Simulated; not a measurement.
## SiC/AlN/Hf: a contact from a semiconductor to a metal

Is SiC/AlN/Hf a contact for electrons or for holes? The semiconductor is SiC zinc blende(111), undoped, with its far face capped by hydrogen, and the metal is Hf hcp(0001), with AlN zinc blende(111) between them (whole bilayers). After relaxation the nearest pair at the metal is Hf–Al at 3.23 Å, at a slant. The common net has a side of 3.097 Å, which strains the semiconductor by +0.0 %, the layer between by -0.5 % and the metal by -3.2 %, against typed lattice constants near PBE's. The first steps treat the bulk crystals alone.

Method: PBE DFT, plane waves, PAW files, in the first sound run; inputs show where later runs differ.

## (1) Starting point

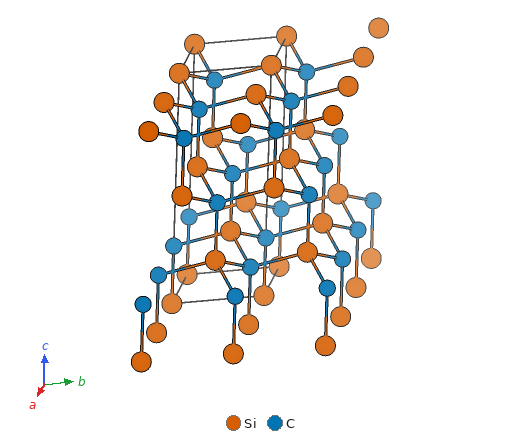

The cell as given, slightly off an axis (silicon orange, carbon blue). 3×2×1 cells are drawn. Bonds to atoms that aren't drawn are left out. Some periodic images of atoms are drawn too.

## (2) Layer spacing of the electrode, 6 atoms, electrode SiC zinc blende(111)

The electrode is held to the junction's net and relaxed along the normal; its spacing is used for the ideal lead layers.

The input, input.yaml:

```yaml
crystal:
  lattice:
    - [3.097, 0.0, 0.0]
    - [-1.5485, 2.6820806755, 0.0]
    - [0.0, 0.0, 7.5866014998]
  atoms:
    - { symbol: Si, position: [0.0, 0.0, 0.0] }
    - { symbol: C, position: [0.0, 0.0, 0.25] }
    - { symbol: Si, position: [0.3333333333, 0.6666666667, 0.3333333333] }
    - { symbol: C, position: [0.3333333333, 0.6666666667, 0.5833333333] }
    - { symbol: Si, position: [0.6666666667, 0.3333333333, 0.6666666667] }
    - { symbol: C, position: [0.6666666667, 0.3333333333, 0.9166666667] }
kpoints:
  mp_grid: { grid: [12, 12, 4] }
scf:
  occupations: { method: fermi_dirac, width: 0.1 }
  max_iter: 150
hamiltonian:
  xc: pbe
relax:
  f_tol: 0.01
  max_steps: 40
  cell: { fix: [a, b, angles] }
```

The run is started by

```sh
dft run input.yaml --threads 4 --pin off --max-ram 12288MiB --backend cpu --events-out ev --progress --plain --runs-dir out
```

Numbers of over 12 decimals in the logs are rounded to 6 here.

Log:

```text
Engine: dft, aarch64-unknown-linux-gnu
Pseudopotentials: kind: paw
Pseudopotential: Si, paw, valence charge 4, recommended cutoff 420 eV (normal), Si.paw
Pseudopotential: C, paw, valence charge 4, recommended cutoff 420 eV (normal), C.paw
Functional definition: PBE
  parameter kappa = 0.804
  parameter beta = 0.066725
  exchange = pbe_x(kappa = kappa, mu = beta*pi^2/3)
  correlation = pbe_c(beta = beta)
Crystal: 6 atoms, lattice volume = 63.017 Å³
Basis set: ecut = 420 eV, 1225 PW (Γ), exchange–correlation on 48×48×108 points (8 copies of the dense FFT grid, shifted against one another)
Bands: 18, of which v1, the nominal top of the filled ones, is band 12 counted from 1 (11 counted from 0)
Symmetry: 18 space group operations
Space group: R3m (ITA 160), of the structure as read, at distance tolerance 4.0e-5 Å
k-points: 69 of 576 (time reversal used)
Non-local potential: Si, projectors of the file, l = 0: 2, l = 1: 2, l = 2: 2
Non-local potential: C, projectors of the file, l = 0: 2, l = 1: 2, l = 2: 1
PAW form: soft (Blöchl's): semilocal exchange-correlation on the pseudo side does not see the compensation charge
PAW one-centre angular grid: Si, 110 points (default); XC on 64 Gauss nodes
PAW one-centre angular grid: C, 110 points (default); XC on 64 Gauss nodes
Initial density: superposition of atomic densities (neutral atoms: chi_scale 0, normalization atom), corrected by the library's trained network
Initial wavefunctions: pseudopotential atomic-orbital guess
Functional: x = pbe(κ = 0.804, μ = 0.219515), c = pbe(β = 0.066725)
SCF iter   1: F=—  HF=-2661.480583 eV  |F-HF|=—  |Δ(HF+E_count)|=         —  Δρ=2.38e-3  dr2=3.80e-3  ethr=1.77e-3  ⟨swp⟩=5.7  Hψ=7146  notcnv=0
preconditioner: auto → none  [insulator: Δε(μ)=1.348 eV  Ē_g=11.854 eV  σ=0.100 eV  W_gap=1.00  n_scr=4 (ndim 8)  ℏωp=22.9 eV  f_vac=0.000  D(μ)=0.00/eV (n_scr^D=0)  ε∞_Penn≈4.7]
SCF iter   2: F=—  HF=-2661.480514 eV  |F-HF|=—  |Δ(HF+E_count)|=   6.86e-5  Δρ=5.54e-4  dr2=5.85e-5  ethr=1.58e-5  ⟨swp⟩=2.3  Hψ=2590  notcnv=0
SCF iter   3: F=—  HF=-2661.480679 eV  |F-HF|=—  |Δ(HF+E_count)|=   1.65e-4  Δρ=2.58e-4  dr2=1.20e-5  ethr=2.44e-7  ⟨swp⟩=2.8  Hψ=1980  notcnv=0
iter 4 did not close the SCF: its close was put off for the readings that it lacked (scf_convergence_deferred on its scf_iter line)
SCF iter   4: F=-2661.480725 eV  HF=-2661.480725 eV  |F-HF|=1.88e-7  |Δ(HF+E_count)|=   4.61e-5  Δρ=1.36e-5  dr2=5.17e-8  ethr=5.01e-8  ⟨swp⟩=2.0  Hψ=1946  notcnv=0
iter 5 did not close the SCF: its close was put off for the readings that it lacked (scf_convergence_deferred on its scf_iter line)
SCF iter   5: F=-2661.480725 eV  HF=-2661.480725 eV  |F-HF|=7.41e-10  |Δ(HF+E_count)|=   2.12e-7  Δρ=1.49e-6  dr2=9.24e-10  ethr=2.16e-10  ⟨swp⟩=2.0  Hψ=1968  notcnv=0
SCF iter   6: F=-2661.480725 eV  HF=-2661.480725 eV  |F-HF|=3.09e-11  |Δ(HF+E_count)|=  8.72e-10  Δρ=2.40e-7  dr2=2.16e-11  ethr=3.85e-12  ⟨swp⟩=1.4  Hψ=3467  notcnv=0
SCF 1 converged in 6 iterations: F = -2661.480725 eV  dr2 = 2.16e-11
  greatest PAW one-centre occupation: 0.643 electrons in one spin orbital (limit 2), on the C atom at site 5 (counted from 0), in its partial waves of l = 0
relax step   1: F+E_penalty+E_count = -2661.48072521 eV  Δ(F+E_penalty+E_count) = +0.000e0 eV  max|allowed force component| = 6.019e-4 eV/Å  Δτ_max = 0.0000 Å  P = -0.028 GPa  Ω = 63.017 Å³  fix = [a, b, alpha, beta, gamma]  reactions: a -0.015, b -0.015 GPa  (6 SCF iters, dr2 threshold 1.00e-7 eV, accepted)
Crystal: 6 atoms, lattice volume = 63.013 Å³
Initial density: handed on by an earlier stage of this run
Initial wavefunctions: those handed on with the density
iter 1 solved again at ethr=1.37e-9 eV; its pass at ethr=3.10e-3 eV (dr2=3.29e-7 eV) is discarded
SCF iter   1: F=—  HF=-2661.480711 eV  |F-HF|=—  |Δ(HF+E_count)|=         —  Δρ=2.20e-5  dr2=3.34e-7  ethr=1.37e-9  ⟨swp⟩=2.7  Hψ=6870  notcnv=0
preconditioner: auto → none  [insulator: Δε(μ)=1.373 eV  Ē_g=11.864 eV  σ=0.100 eV  W_gap=1.00  n_scr=4 (ndim 8)  ℏωp=22.9 eV  f_vac=0.000  D(μ)=0.00/eV (n_scr^D=0)  ε∞_Penn≈4.7]
SCF iter   2: F=—  HF=-2661.480735 eV  |F-HF|=—  |Δ(HF+E_count)|=   2.39e-5  Δρ=5.92e-6  dr2=1.72e-8  ethr=1.37e-9  ⟨swp⟩=2.0  Hψ=2070  notcnv=0
iter 3 did not close the SCF: its close was put off for the readings that it lacked (scf_convergence_deferred on its scf_iter line)
SCF iter   3: F=-2661.480735 eV  HF=-2661.480735 eV  |F-HF|=8.64e-11  |Δ(HF+E_count)|=   4.45e-9  Δρ=1.91e-6  dr2=1.30e-9  ethr=7.19e-11  ⟨swp⟩=2.1  Hψ=2054  notcnv=0
iter 4 did not close the SCF: its close was put off for the readings that it lacked (scf_convergence_deferred on its scf_iter line)
SCF iter   4: F=-2661.480735 eV  HF=-2661.480735 eV  |F-HF|=1.64e-11  |Δ(HF+E_count)|=  2.50e-11  Δρ=3.09e-7  dr2=2.37e-11  ethr=5.40e-12  ⟨swp⟩=2.0  Hψ=2072  notcnv=0
iter 5 did not close the SCF: its close was put off for the readings that it lacked (scf_convergence_deferred on its scf_iter line)
SCF iter   5: F=-2661.480735 eV  HF=-2661.480735 eV  |F-HF|=9.09e-13  |Δ(HF+E_count)|=  1.86e-11  Δρ=2.91e-8  dr2=3.26e-13  ethr=1.00e-12  ⟨swp⟩=1.0  Hψ=1242  notcnv=0
iter 6 did not close the SCF: its close was put off for the readings that it lacked (scf_convergence_deferred on its scf_iter line)
SCF iter   6: F=-2661.480735 eV  HF=-2661.480735 eV  |F-HF|=4.55e-13  |Δ(HF+E_count)|=  4.55e-13  Δρ=5.73e-9  dr2=1.10e-14  ethr=1.00e-12  ⟨swp⟩=1.0  Hψ=1242  notcnv=0
SCF iter   7: F=-2661.480735 eV  HF=-2661.480735 eV  |F-HF|=0.00e0  |Δ(HF+E_count)|=  1.36e-12  Δρ=1.24e-9  dr2=7.56e-16  ethr=1.00e-12  ⟨swp⟩=1.0  Hψ=2760  notcnv=0
SCF 2 converged in 7 iterations: F = -2661.480735 eV  dr2 = 7.56e-16
relax step   2: F+E_penalty+E_count = -2661.48073472 eV  Δ(F+E_penalty+E_count) = -9.504e-6 eV  max|allowed force component| = 1.022e-3 eV/Å  Δτ_max = 0.0000 Å  P = -0.011 GPa  Ω = 63.013 Å³  energy of the carried Pulay correction = +8.637e-6 eV  fix = [a, b, alpha, beta, gamma]  reactions: a -0.010, b -0.010 GPa  (7 SCF iters, dr2 threshold 7.10e-9 eV, accepted)
Initial wavefunctions: pseudopotential atomic-orbital guess (no wavefunctions were taken with the density)
iter 1 solved again at ethr=7.88e-8 eV; its pass at ethr=3.10e-3 eV (dr2=1.89e-5 eV) is discarded
SCF iter   1: F=—  HF=-2661.480711 eV  |F-HF|=—  |Δ(HF+E_count)|=         —  Δρ=4.10e-6  dr2=4.73e-9  ethr=7.88e-8  ⟨swp⟩=3.0  Hψ=10492  notcnv=0
eigensolver tolerance schedule: the retry pair's looser diagonalisation over-reported the residual by 3996.91 of it (diagonalisation noise at 0.11 of the residual, at the tolerance the schedule requests for it); recorded, not acted on — ethr = c·dr2/N_el stays at c = 1.0e-1
SCF iter   2: F=—  HF=-2661.480735 eV  |F-HF|=—  |Δ(HF+E_count)|=   2.40e-5  Δρ=2.24e-6  dr2=1.79e-9  ethr=1.97e-11  ⟨swp⟩=3.0  Hψ=2815  notcnv=0
SCF iter   3: F=—  HF=-2661.480735 eV  |F-HF|=—  |Δ(HF+E_count)|=  2.13e-10  Δρ=1.44e-6  dr2=6.54e-10  ethr=7.44e-12  ⟨swp⟩=1.0  Hψ=1242  notcnv=0
SCF iter   4: F=—  HF=-2661.480735 eV  |F-HF|=—  |Δ(HF+E_count)|=  4.27e-11  Δρ=9.20e-7  dr2=2.44e-10  ethr=2.73e-12  ⟨swp⟩=1.0  Hψ=1242  notcnv=0
SCF iter   5: F=—  HF=-2661.480735 eV  |F-HF|=—  |Δ(HF+E_count)|=  1.82e-12  Δρ=7.00e-7  dr2=1.37e-10  ethr=1.02e-12  ⟨swp⟩=1.0  Hψ=1242  notcnv=0
SCF iter   6: F=—  HF=-2661.480735 eV  |F-HF|=—  |Δ(HF+E_count)|=  9.09e-13  Δρ=5.39e-7  dr2=8.16e-11  ethr=1.00e-12  ⟨swp⟩=1.0  Hψ=1242  notcnv=0
iter 7 did not close the SCF: its close was put off for the readings that it lacked (scf_convergence_deferred on its scf_iter line)
SCF iter   7: F=-2661.480735 eV  HF=-2661.480735 eV  |F-HF|=1.82e-12  |Δ(HF+E_count)|=  9.09e-13  Δρ=2.86e-7  dr2=2.31e-11  ethr=1.00e-12  ⟨swp⟩=1.0  Hψ=1242  notcnv=0
iter 8 did not close the SCF: its close was put off for the readings that it lacked (scf_convergence_deferred on its scf_iter line)
SCF iter   8: F=-2661.480735 eV  HF=-2661.480735 eV  |F-HF|=4.55e-13  |Δ(HF+E_count)|=  9.09e-13  Δρ=1.04e-7  dr2=3.04e-12  ethr=1.00e-12  ⟨swp⟩=1.0  Hψ=1242  notcnv=0
iter 9 did not close the SCF: its close was put off for the readings that it lacked (scf_convergence_deferred on its scf_iter line)
SCF iter   9: F=-2661.480735 eV  HF=-2661.480735 eV  |F-HF|=4.55e-13  |Δ(HF+E_count)|=  9.09e-13  Δρ=3.64e-8  dr2=3.63e-13  ethr=1.00e-12  ⟨swp⟩=1.0  Hψ=1242  notcnv=0
iter 10 did not close the SCF: its close was put off for the readings that it lacked (scf_convergence_deferred on its scf_iter line)
SCF iter  10: F=-2661.480735 eV  HF=-2661.480735 eV  |F-HF|=1.36e-12  |Δ(HF+E_count)|=  4.55e-13  Δρ=3.81e-10  dr2=8.67e-17  ethr=1.00e-12  ⟨swp⟩=1.0  Hψ=1242  notcnv=0
SCF iter  11: F=-2661.480735 eV  HF=-2661.480735 eV  |F-HF|=9.09e-13  |Δ(HF+E_count)|=  9.09e-13  Δρ=4.02e-10  dr2=8.26e-17  ethr=1.00e-12  ⟨swp⟩=1.0  Hψ=2766  notcnv=0
SCF 3 converged in 11 iterations: F = -2661.480735 eV  dr2 = 8.26e-17
relax step   3: F+E_penalty+E_count = -2661.48073472 eV  Δ(F+E_penalty+E_count) = +2.274e-12 eV  max|allowed force component| = 1.022e-3 eV/Å  Δτ_max = 0.0000 Å  P = -0.012 GPa  Ω = 63.013 Å³  fix = [a, b, alpha, beta, gamma]  reactions: a -0.011, b -0.011 GPa  stress off target by 1.37e-2 GPa on what of the cell is left free  SCF on the basis re-selected at this cell (its energy is not comparable with the rows above)  (11 SCF iters)
basis re-selected at this cell: Δ(F+E_penalty+E_count) = +2.274e-12 eV, ΔP = -0.000 GPa vs the last step (what re-selecting the basis moved, of the pressure what is left beyond the Pulay correction that the steps carried, after the strain that the cell walked since its last selection, with what the two solves' SCF thresholds leave and, on support functions, any second-order correction that the steps lacked; it is no  [...]
SCF converged after 11 iterations
Free energy (F): -2661.480735 eV
Harris-Foulkes:  -2661.480735 eV  (|F-HF|=9.09e-13)
Internal energy: -2661.480680 eV  (E = F + TS)
E sigma→0 (E₀):  -2661.480708 eV
Entropy (-TS):   -0.000054 eV (-0.009 meV/atom)
Fermi energy:    10.071551 eV
--- Per-component energies (eV) ---
  E_band       = 82.509951
  E_kinetic    = 404.742827
  E_local      = -315.956988  (includes V_loc(G=0)·N_el)
  E_nonlocal   = 154.990211
  E_hartree    = 96.611039
  E_xc         = -315.708293
  E_vxc        = -327.066085  (∫ρ·V_xc dr)
  E_paw        = -1836.062422  (= ΣΔE_a)
  E_vpaw       = -27.422126  (= ΣTr[D̂ρ^β])
  E_aug_tail   = 0.000034  (compensation charges beyond the density's cutoff)
  E_ewald      = -850.097088
  E_smearing   = -0.000054  (= −TS)
  E_closure    = 0.000000  (closes the sum)
  Σ components = -2661.480735   (vs F -2661.480735, Δ=0.00e0)
--- Forces (eV/Å), atoms counted from 1 ---
  atom   1  Si    -0.00000000     0.00000000     0.00102225
  atom   2  C      0.00000000    -0.00000000    -0.00102214
  atom   3  Si    -0.00000000     0.00000000     0.00102225
  atom   4  C      0.00000000    -0.00000000    -0.00102214
  atom   5  Si    -0.00000000     0.00000000     0.00102225
  atom   6  C      0.00000000    -0.00000000    -0.00102214
  max |Σ_I F_I| component: 3.54e-7 eV/Å
--- Stress (GPa, compression-positive) ---
       -0.010601       0.000000      -0.000000
        0.000000      -0.010601      -0.000000
       -0.000000      -0.000000      -0.013740
  P = ⅓ Tr σ = -0.0116 GPa (-0.116 kbar)
--- Relaxed structure (2 steps of the walk, 2 accepted, 1 SCFs on fresh bases) ---
  F+E_penalty+E_count = -2661.48073472 eV   max|allowed force component| = 1.022e-3 eV/Å   (the final SCF, on the basis selected at the relaxed cell)
  cell:  # Å, volume = 63.0125 Å³
    - [3.097000, 0, 0]
    - [-1.548500, 2.682081, 0]
    - [0, 0, 7.586017]
  atoms:
    - { symbol: Si, position: [0, 0, -3.873759538431512e-6] }
    - { symbol: C, position: [0, 0, 0.250004] }
    - { symbol: Si, position: [0.333333, 0.666667, 0.333329] }
    - { symbol: C, position: [0.333333, 0.666667, 0.583337] }
    - { symbol: Si, position: [0.666667, 0.333333, 0.666663] }
    - { symbol: C, position: [0.666667, 0.333333, 0.916671] }
```

Elapsed: 7.5 s, on 4 threads of Arm Neoverse V1, shared host; peak memory 0.42 GiB.

Little changed from the start: no atom moved by 0.005 Å and no cell edge by 0.1 %.

Numbers from this step:

```
free energy  : -2661.4807 eV
Fermi energy : 10.07 eV
pressure     : -0.01165 GPa
```

## (3) Layer spacing of the electrode, 2 atoms, electrode Hf hcp(0001)

System of this step: Hf. It takes space group P6_3/mmc (No. 194, hexagonal). The conventional cell has a = 3.097 Å, b = 3.097 Å, c = 5.164 Å, α = 90.00°, β = 90.00°, γ = 120.00°. Hf has 12 Hf at 3.10 to 3.14 Å nearest.

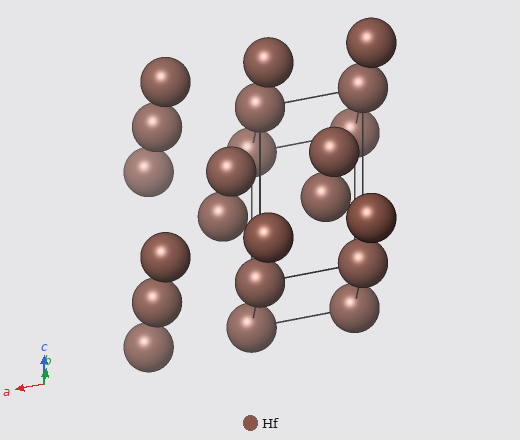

The cell of this step (hafnium brown). 2×2×1 cells are drawn. Some periodic images of atoms are drawn too.

The electrode is held to the junction's net and relaxed along the normal; its spacing is used for the ideal lead layers.

input.yaml, the sections that differ from step 2:

```yaml
crystal:
  lattice:
    - [3.097, 0.0, 0.0]
    - [-1.5485, 2.6820806755, 0.0]
    - [0.0, 0.0, 5.1637828125]
  atoms:
    - { symbol: Hf, position: [0.0, 0.0, 0.0] }
    - { symbol: Hf, position: [0.3333333333, 0.6666666667, 0.5] }
kpoints:
  mp_grid: { grid: [12, 12, 6] }
# scf, hamiltonian, relax: as in step 2
```

Log:

```text
[...]
Crystal: 2 atoms, lattice volume = 42.892 Å³
Basis set: ecut = 420 eV, 833 PW (Γ), exchange–correlation on 48×48×72 points (8 copies of the dense FFT grid, shifted against one another)
Bands: 32, of which v1, the nominal top of the filled ones, is band 26 counted from 1 (25 counted from 0)
Symmetry: 24 space group operations
[...]
k-points: 76 of 864
[...]
SCF iter   1: F=—  HF=-31442.681874 eV  |F-HF|=—  |Δ(HF+E_count)|=         —  Δρ=3.05e-3  dr2=1.90e-3  ethr=1.77e-3  ⟨swp⟩=4.4  Hψ=8009  notcnv=0
[...]
SCF iter   6: F=-31442.682110 eV  HF=-31442.682110 eV  |F-HF|=7.49e-10  |Δ(HF+E_count)|=   3.29e-7  Δρ=1.27e-5  dr2=3.70e-8  ethr=1.92e-10  ⟨swp⟩=5.0  Hψ=9736  notcnv=0
SCF 1 converged in 6 iterations: F = -31442.682110 eV  dr2 = 3.70e-8
[...]
relax step   1: F+E_penalty+E_count = -31442.68210953 eV  Δ(F+E_penalty+E_count) = +0.000e0 eV  max|allowed force component| = 1.203e-16 eV/Å  Δτ_max = 0.0000 Å  P = +5.771 GPa  Ω = 42.892 Å³  fix = [a, b, alpha, beta, gamma]  reactions: a +7.989, b +7.989 GPa  (6 SCF iters, dr2 threshold 1.00e-7 eV, accepted)
Crystal: 2 atoms, lattice volume = 43.425 Å³
Basis set: ecut = 420 eV, 869 PW (Γ), exchange–correlation on 48×48×72 points (8 copies of the dense FFT grid, shifted against one another)
[...]
SCF iter   5: F=-31442.682272 eV  HF=-31442.682272 eV  |F-HF|=1.37e-9  |Δ(HF+E_count)|=   3.50e-7  Δρ=9.31e-6  dr2=2.52e-8  ethr=3.85e-10  ⟨swp⟩=4.5  Hψ=9115  notcnv=0
SCF 2 converged in 5 iterations: F = -31442.682272 eV  dr2 = 2.52e-8
relax step   2: F+E_penalty+E_count = -31442.68227229 eV  Δ(F+E_penalty+E_count) = -1.628e-4 eV  max|allowed force component| = 5.227e-16 eV/Å  Δτ_max = 0.0000 Å  P = +4.279 GPa  Ω = 43.425 Å³  energy of the carried Pulay correction = -1.584e-4 eV  fix = [a, b, alpha, beta, gamma]  reactions: a +6.971, b +6.971 GPa  (5 SCF iters, dr2 threshold 2.00e-7 eV, accepted)
Crystal: 2 atoms, lattice volume = 43.184 Å³
[...]
SCF iter   4: F=-31442.683201 eV  HF=-31442.683202 eV  |F-HF|=1.09e-7  |Δ(HF+E_count)|=   1.73e-6  Δρ=2.91e-5  dr2=1.96e-7  ethr=3.85e-10  ⟨swp⟩=3.3  Hψ=11333  notcnv=0
SCF 3 converged in 4 iterations: F = -31442.683201 eV  dr2 = 1.96e-7
relax step   3: F+E_penalty+E_count = -31442.68320148 eV  Δ(F+E_penalty+E_count) = -9.292e-4 eV  max|allowed force component| = 7.401e-17 eV/Å  Δτ_max = 0.0000 Å  P = +4.942 GPa  Ω = 43.184 Å³  energy of the carried Pulay correction = -8.690e-5 eV  fix = [a, b, alpha, beta, gamma]  reactions: a +7.427, b +7.427 GPa  (4 SCF iters, dr2 threshold 2.00e-7 eV, accepted)
[...]
SCF iter   7: F=-31442.683288 eV  HF=-31442.683288 eV  |F-HF|=7.28e-12  |Δ(HF+E_count)|=    0.00e0  Δρ=1.52e-8  dr2=8.13e-14  ethr=1.00e-12  ⟨swp⟩=5.5  Hψ=11140  notcnv=0
SCF 4 converged in 7 iterations: F = -31442.683288 eV  dr2 = 8.13e-14
relax step   4: F+E_penalty+E_count = -31442.68328787 eV  Δ(F+E_penalty+E_count) = -8.639e-5 eV  max|allowed force component| = 3.238e-17 eV/Å  Δτ_max = 0.0000 Å  P = +4.942 GPa  Ω = 43.184 Å³  fix = [a, b, alpha, beta, gamma]  reactions: a +7.427, b +7.427 GPa  stress off target by 2.68e-2 GPa on what of the cell is left free  SCF on the basis re-selected at this cell (its energy is not comparable with the rows above)  (7 SCF iters)
basis re-selected at this cell: Δ(F+E_penalty+E_count) = -8.639e-5 eV, ΔP = +0.000 GPa vs the last step (what re-selecting the basis moved, of the pressure what is left beyond the Pulay correction that the steps carried, after the strain that the cell walked since its last selection, with what the two solves' SCF thresholds leave and, on support functions, any second-order correction that the steps lacked; it is no m [...]
SCF converged after 7 iterations
Free energy (F): -31442.683288 eV
[...]
Internal energy: -31442.623834 eV  (E = F + TS)
E sigma→0 (E₀):  -31442.653561 eV
Entropy (-TS):   -0.059454 eV (-29.727 meV/atom)
Fermi energy:    20.649192 eV
[...]
--- Stress (GPa, compression-positive) ---
        7.426951       0.000000       0.000000
        0.000000       7.426951       0.000000
        0.000000       0.000000      -0.026826
  P = ⅓ Tr σ = 4.9424 GPa (49.424 kbar)
--- Relaxed structure (3 steps of the walk, 3 accepted, 1 SCFs on fresh bases) ---
[...]
cell:  # Å, volume = 43.1840 Å³
    - [3.097000, 0, 0]
    - [-1.548500, 2.682081, 0]
    - [0, 0, 5.198882]
  atoms:
    - { symbol: Hf, position: [9.251858539620026e-18, -5.0885221963063406e-17, 0] }
    - { symbol: Hf, position: [0.333333, 0.666667, 0.5] }
```

It took 5.6 s on 4 threads; peak memory 0.4 GiB; 21 s of CPU time.

Step by step:

| step | energy less that of the first step (eV) | largest force component (eV/Å) | pressure (GPa) | volume (Å³) |
| --- | --- | --- | --- | --- |
| 1 | 0.0000 | 0.0000 | 5.77 | 42.89 |
| 2 | -0.0002 | 0.0000 | 4.28 | 43.43 |
| 3 | -0.0011 | 0.0000 | 4.94 | 43.18 |
| 4* | -0.0012 | 0.0000 | 4.94 | 43.18 |

Relaxation steps marked * repeat the geometry before them on a plane-wave basis chosen anew for their cell, so energy and pressure can jump there.

The run keeps the 24 symmetry operations that it works with, so distortions that break them were not tested.

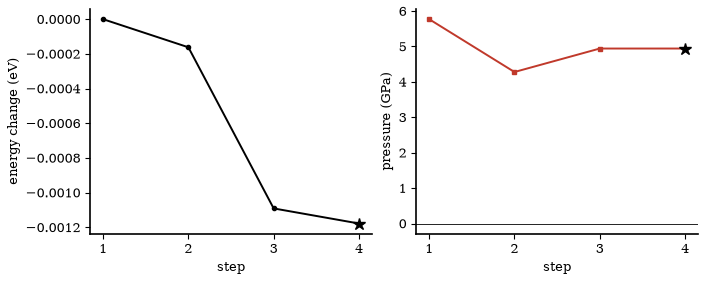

Energy and pressure along the relaxation. Stars mark steps on a basis chosen anew.

| conventional cell, symmetrised | before | after | change |
| --- | --- | --- | --- |
| a (Å) | 3.097 | 3.097 | -0.0 % |
| b (Å) | 3.097 | 3.097 | -0.0 % |
| c (Å) | 5.164 | 5.199 | +0.7 % |
| volume (Å³/atom) | 21.45 | 21.59 | +0.7 % |

Final coordinates:

```xyz
2
Lattice="3.0970 0.0000 0.0000 -1.5485 2.6821 0.0000 0.0000 0.0000 5.1989" Properties=species:S:1:pos:R:3 pbc="T T T"
Hf    0.0000    0.0000    0.0000
Hf    0.0000    1.7881    2.5994
```

Numbers from this step:

- free energy: -31442.6833 eV
- Fermi energy: 20.65 eV
- pressure: 4.942 GPa

The cell grew by 0.7 % in volume.

(Part 1 of 5 ends here.)

[Logs are printed without paths, hosts, clocks, repeated set-up lines and the standing remarks that a program may print on its own settings, such as how far it seeks lower states.]

[Hosts, paths, dates, database ids (printed as entryN), source tags and the programs' standing remarks are cut or masked in the printed files.]
